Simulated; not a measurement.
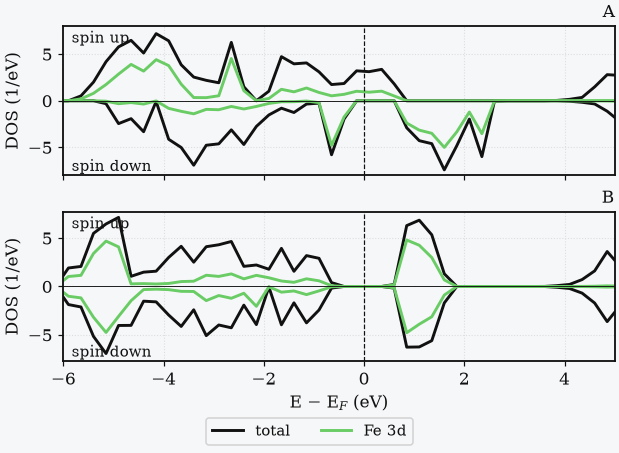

Spin-resolved densities of states of KFeS$_{2}$, space group P1 (No. 1), 8 atoms in the cell, a distorted cell, in two magnetic states on the same cell (spin down negative; each from its own Fermi level). DFT with r2SCAN, PAW plane waves, spin-polarised, 3×3×4 k mesh, 500 eV cutoff, Fermi-Dirac smearing of 0.029 eV.

Q: Which panel is which state: antiferromagnetic and ferromagnetic?

A: A is ferromagnetic (net moment 6.0 μB, local moments 6.4 μB in all, half-metal); B is antiferromagnetic (net moment 0.0 μB, local moments 7.5 μB in all, gap 1.36 eV). Unequal spin channels mark a net moment; equal ones mean that moments cancel or are absent.

Q: Which of these states is lowest in energy?

A: The antiferromagnetic one; the ferromagnetic state lies 144 meV an atom higher. Other orders weren't compared here.

Of two timed runs behind this (inputs of 8 atoms), the shorter needed 69 s of wall time and the longer 81 s, on one thread (processor not recorded). The program was a development build.
